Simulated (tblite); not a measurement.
**CH6BNS (SMILES BNCS) at GFN1-xTB**

What is the vertical ionisation energy of CH6BNS at GFN1-xTB? Input form: a Python script.

Program for the calculation: tblite 0.8.0.

31 further runs of the same task are left out: 31 set aside as unsound or not needed.

### Step 1. The molecule

CH6BNS has 10 atoms, charge 0, and is taken as a singlet. SMILES: `BNCS`. Geometry: relaxed at GFN2-xTB. This is one conformer, not always the lowest.

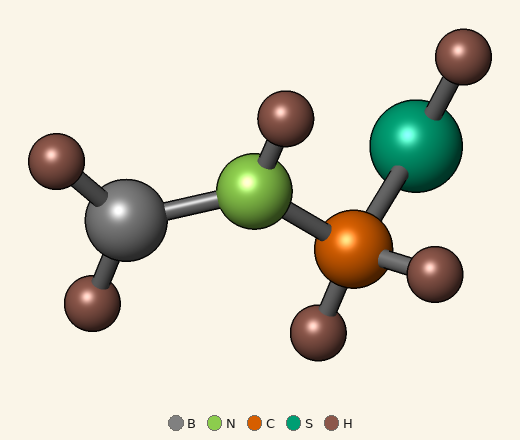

The structure, seen from a chosen angle (boron grey, nitrogen green, carbon orange, sulfur teal, hydrogen brown).

### Step 2. Energy and gradient at GFN1-xTB

geom.xyz reads:

```xyz
10

B     -1.394330     0.957990     0.036070
N     -0.126860     0.484780     0.326440
C      0.348510    -0.844770     0.169220
S      1.512420    -1.037630    -1.258970
H     -2.205080     0.206140    -0.344830
H     -1.613580     2.094230     0.201440
H      0.596160     1.118430     0.640070
H     -0.476920    -1.515860    -0.064060
H      0.884800    -1.200990     1.053470
H      2.474880    -0.262320    -0.758840
```

job.py reads:

```python
import json
import numpy as np
from tblite.interface import Calculator
from tblite.interface import symbols_to_numbers

symbols = list(map(str, np.loadtxt("geom.xyz", skiprows=2, usecols=0, dtype=str, ndmin=1)))
numbers = np.array(symbols_to_numbers(symbols))
positions = np.loadtxt("geom.xyz", skiprows=2, usecols=(1, 2, 3), ndmin=2) / 0.52917721

xtb = Calculator("GFN1-xTB", numbers, positions, charge=0, uhf=0)
xtb.set("accuracy", 0.1)
xtb.add("spin-polarization", 1.0)
wfn = xtb.singlepoint()

print(f"Energy: {wfn.get('energy') * 27.211386:.8f} eV")
eps = np.atleast_2d(wfn.get("orbital-energies")) * 27.211386
occ = np.atleast_2d(wfn.get("orbital-occupations"))
filled = occ.sum(axis=0) if eps.shape[0] == 1 else occ[0]
homo = np.nonzero(filled > 0.5)[0].max()
print("  MO   occupation   energy/eV")
for i in range(max(0, homo - 4), min(eps.shape[1], homo + 5)):
    print(f"{i + 1:4d} {filled[i]:10.4f} {eps[0, i]:12.4f}")
mu = wfn.get("dipole") * 2.541746
print(f"|mu|: {np.linalg.norm(mu):.4f} D, components " + " ".join(f"{c:.4f}" for c in mu))
q = wfn.get("charges")
g = wfn.get("gradient")
print("atom     charge      dE/dx        dE/dy        dE/dz   (Eh/bohr)")
for i, s in enumerate(symbols):
    print(f"{s:<2}{i + 1:<3} {q[i]:9.4f} {g[i, 0]:12.7f} {g[i, 1]:12.7f} {g[i, 2]:12.7f}")
print(f"gradient norm {np.linalg.norm(g):.6f} Eh/bohr")
out = {k: np.asarray(wfn.get(k)).tolist() for k in ("energy", "gradient", "charges", "dipole", "orbital-energies", "orbital-occupations")}
out.update(symbols=symbols, positions=(positions * 0.529177210903).tolist())
json.dump(out, open("results.json", "w"))
```

Run with:

```sh
$ python job.py
```

Log:

```text
------------------------------------------------------------
  cycle        total energy    energy error   density error
------------------------------------------------------------
      1     -13.59149947371  -1.3723585E+01   3.6004183E-01
      2     -13.63412217512  -4.2622701E-02   2.0762543E-01
      3     -13.63490688567  -7.8471055E-04   5.7225339E-02
      4     -13.63549787058  -5.9098491E-04   7.0095192E-03
      5     -13.63555199766  -5.4127081E-05   1.7427344E-03
      6     -13.63555637998  -4.3823136E-06   1.7371425E-04
      7     -13.63555643185  -5.1876617E-08   4.2086165E-05
      8     -13.63555643603  -4.1748436E-09   8.6102970E-06
      9     -13.63555643617  -1.4192381E-10   6.9968252E-07
------------------------------------------------------------

 total:                                   0.019 sec
Energy: -371.04238951 eV
  MO   occupation   energy/eV
   8     1.0000     -13.5150
   9     1.0000     -13.0433
  10     1.0000     -11.9956
  11     1.0000     -11.5969
  12     1.0000     -10.9060
  13     0.0000      -5.9519
  14     0.0000      -4.8737
  15     0.0000      -3.6461
  16     0.0000      -2.8133
|mu|: 2.7860 D, components 2.1241 0.3070 1.7763
atom     charge      dE/dx        dE/dy        dE/dz   (Eh/bohr)
B 1      0.2289    0.0002162    0.0020217    0.0006252
N 2     -0.3566   -0.0078756   -0.0085090   -0.0043992
C 3      0.1423   -0.0117994    0.0137051    0.0112609
S 4     -0.1983    0.0048007   -0.0041535   -0.0067405
H 5     -0.0972    0.0059005    0.0037959    0.0025260
H 6     -0.0977    0.0015480   -0.0068444   -0.0010062
H 7      0.2007    0.0009125    0.0005146    0.0006724
H 8      0.0391    0.0015078    0.0003454   -0.0012877
H 9      0.0194    0.0033037   -0.0017659   -0.0025878
H 10     0.1195    0.0014857    0.0008901    0.0009369
gradient norm 0.028879 Eh/bohr
```

It took 0.47 s on 1 thread of Intel Xeon at 2.50GHz (Skylake/Cascade Lake), shared host.

### Step 3. The doublet cation at the same level

molecule.xyz reads:

```xyz
10

B     -1.394330     0.957990     0.036070
N     -0.126860     0.484780     0.326440
C      0.348510    -0.844770     0.169220
S      1.512420    -1.037630    -1.258970
H     -2.205080     0.206140    -0.344830
H     -1.613580     2.094230     0.201440
H      0.596160     1.118430     0.640070
H     -0.476920    -1.515860    -0.064060
H      0.884800    -1.200990     1.053470
H      2.474880    -0.262320    -0.758840
```

run.py reads:

```python
import json
import numpy as np
from tblite.interface import Calculator
from tblite.interface import symbols_to_numbers

symbols = list(map(str, np.loadtxt("molecule.xyz", skiprows=2, usecols=0, dtype=str, ndmin=1)))
numbers = np.array(symbols_to_numbers(symbols))
positions = np.loadtxt("molecule.xyz", skiprows=2, usecols=(1, 2, 3), ndmin=2) / 0.5291772

calculator = Calculator("GFN1-xTB", numbers, positions, charge=1, uhf=1)
calculator.set("accuracy", 0.1)
calculator.add("spin-polarization", 1.0)
res = calculator.singlepoint()

print(f"total energy: {res.get('energy') * 27.211386:.8f} eV")
eps = np.atleast_2d(res.get("orbital-energies")) * 27.211386
occ = np.atleast_2d(res.get("orbital-occupations"))
filled = occ.sum(axis=0) if eps.shape[0] == 1 else occ[0]
homo = np.nonzero(filled > 0.5)[0].max()
print(f"HOMO {eps[0, homo]:.4f} eV")
if homo + 1 < eps.shape[1]:
    print(f"LUMO {eps[0, homo + 1]:.4f} eV, gap {eps[0, homo + 1] - eps[0, homo]:.4f} eV")
mu = res.get("dipole") * 2.541746
print(f"dipole: {np.linalg.norm(mu):.4f} D, components " + " ".join(f"{c:.4f}" for c in mu))
q = res.get("charges")
g = res.get("gradient")
print("atom     charge      dE/dx        dE/dy        dE/dz   (Eh/bohr)")
for i, s in enumerate(symbols):
    print(f"{s:<2}{i + 1:<3} {q[i]:9.4f} {g[i, 0]:12.7f} {g[i, 1]:12.7f} {g[i, 2]:12.7f}")
print(f"gradient norm {np.linalg.norm(g):.6f} Eh/bohr")
out = {k: np.asarray(res.get(k)).tolist() for k in ("energy", "gradient", "charges", "dipole", "orbital-energies", "orbital-occupations")}
out.update(symbols=symbols, positions=(positions * 0.529177210903).tolist())
json.dump(out, open("results.json", "w"))
```

Run with:

```sh
$ python run.py
```

Log:

```text
------------------------------------------------------------
  cycle        total energy    energy error   density error
------------------------------------------------------------
      1     -13.02045969965  -1.3152545E+01   3.7967866E-01
      2     -12.97057619320   4.9883506E-02   2.4291705E-01
      3     -12.92674898938   4.3827204E-02   2.4751453E-01
      4     -13.01733424428  -9.0585255E-02   1.4698060E-01
      5     -13.03297087869  -1.5636634E-02   1.2638399E-01
      6     -13.10374099543  -7.0770117E-02   1.8661530E-02
      7     -13.10373315975   7.8356757E-06   1.8447638E-02
      8     -13.10230612896   1.4270308E-03   2.6215173E-02
      9     -13.10466186153  -2.3557326E-03   6.5733485E-03
     10     -13.10466571077  -3.8492438E-06   5.2724362E-03
     11     -13.10476087316  -9.5162391E-05   1.9791405E-03
     12     -13.10471590519   4.4967972E-05   3.5547636E-03
     13     -13.10477360646  -5.7701265E-05   4.7537190E-04
     14     -13.10477343397   1.7248907E-07   3.8047693E-04
     15     -13.10477368375  -2.4978455E-07   2.8193203E-04
     16     -13.10477396474  -2.8098663E-07   1.3042604E-04
     17     -13.10477403112  -6.6382814E-08   4.5973465E-05
     18     -13.10477404023  -9.1059391E-09   7.7640182E-06
     19     -13.10477404031  -8.1442408E-11   3.2369322E-06
     20     -13.10477404035  -4.2687631E-11   1.1046311E-06
------------------------------------------------------------

 total:                                   0.028 sec
total energy: -356.59906485 eV
HOMO -17.9050 eV
LUMO -12.4016 eV, gap 5.5035 eV
dipole: 2.4233 D, components 2.3733 0.4842 0.0735
atom     charge      dE/dx        dE/dy        dE/dz   (Eh/bohr)
B 1      0.3453   -0.0116586    0.0138916   -0.0012685
N 2     -0.3329   -0.0052994   -0.0164047   -0.0032108
C 3      0.1643   -0.0062915    0.0169630    0.0169888
S 4      0.0630    0.0059319   -0.0052387   -0.0151358
H 5      0.0256    0.0104524    0.0000857    0.0025705
H 6      0.0641    0.0046637   -0.0082132    0.0000454
H 7      0.2504   -0.0003180   -0.0005165   -0.0020206
H 8      0.0928    0.0017136    0.0011881   -0.0008650
H 9      0.1033    0.0008920   -0.0030163   -0.0009461
H 10     0.2241   -0.0000860    0.0012610    0.0038422
gradient norm 0.042278 Eh/bohr
```

It took 0.39 s on 1 thread of Intel Xeon at 2.50GHz (Skylake/Cascade Lake), shared host.

### Step 4. Results

Level: GFN1-xTB.

| quantity | value |
| --- | --- |
| singlet CH6BNS: total energy | -13.63556 Eh |
| singlet CH6BNS: dipole moment | 2.79 D |
| singlet CH6BNS: HOMO energy | -10.91 eV |
| singlet CH6BNS: LUMO energy | -5.95 eV |
| singlet CH6BNS: HOMO–LUMO gap | 4.95 eV |
| singlet CH6BNS: largest force on an atom | 1.095 eV/Å |
| doublet cation: total energy | -13.10477 Eh |
| doublet cation: HOMO energy (as the program lists it) | -17.91 eV |
| doublet cation: LUMO energy (as the program lists it) | -12.40 eV |
| doublet cation: largest force on an atom | 1.276 eV/Å |
| vertical ionisation energy (to the doublet cation) | 14.443 eV |

What this shows: Removing an electron at fixed nuclei costs 14.44 eV (1394 kJ/mol). The largest force (singlet CH6BNS) is 1.10 eV/Å: the shape isn't a stationary point for this species at this level. No empirical shift is applied, and without it xTB methods put this difference several eV too high. Mulliken charges (doublet cation) run from -0.33 on N2 to +0.35 on B1.
